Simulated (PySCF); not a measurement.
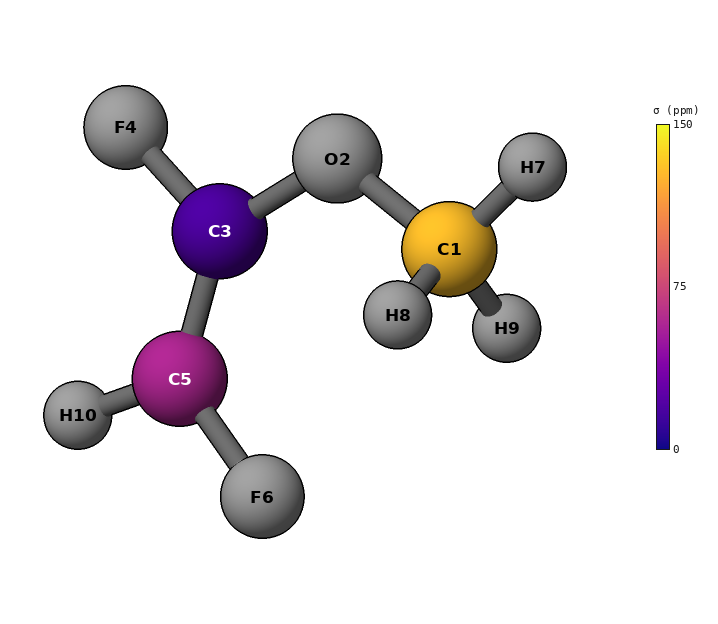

Atoms are coloured by their isotropic NMR shieldings (C only, the others grey). Geometry: an end point of a reaction path computed with GFN2-xTB. Properties computed with GIAO PBE0/pcSseg-1 NMR shielding, non-relativistic, gas phase (PySCF 2.14.0).

List the isotropic NMR shieldings of the C atoms.

```json
{"atom": "C1", "σ (ppm)": "129.3"}
{"atom": "C3", "σ (ppm)": "19.4"}
{"atom": "C5", "σ (ppm)": "59.2"}
```

Timing: the PBE0/pcSseg-1 NMR shielding run behind this (10 atoms in its input) took 5.8 s on one thread of AMD EPYC 9R14, with a peak memory of 0.58 GiB. The host was shared, so the time is rough.
